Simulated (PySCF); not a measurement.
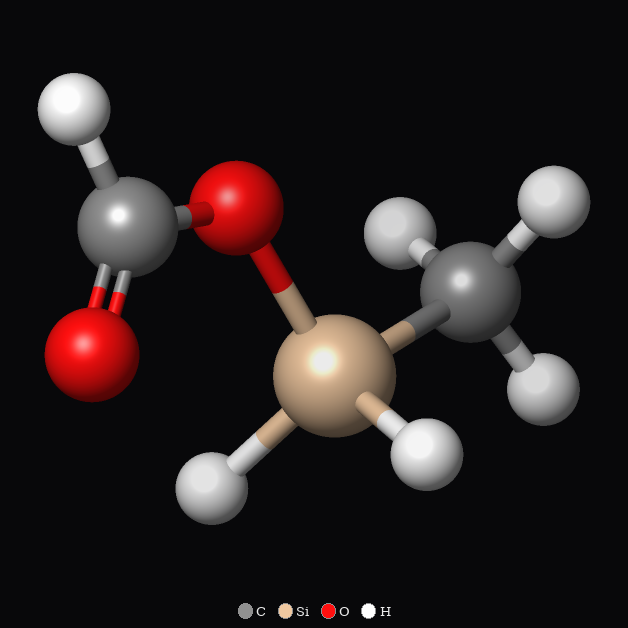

Ball-and-stick drawing of a structure. Multiple sticks mark multiple bonds (one Kekulé form).

Computed geometry: PBE0-D3(BJ)/def2-SVP optimisation. No frequency run is at hand to confirm it as a minimum.

Question: Count the atoms of each element.

Answer: C2H6O2Si, 11 atoms: 2 carbon, 6 hydrogen, 2 oxygen and 1 silicon.

Question: Write the SMILES.

Answer: C[SiH2]OC=O

Cost: the PBE0-D3(BJ)/def2-SVP geometry optimisation behind this (11 atoms in its input) took 20 s of wall time on one thread (processor not recorded).
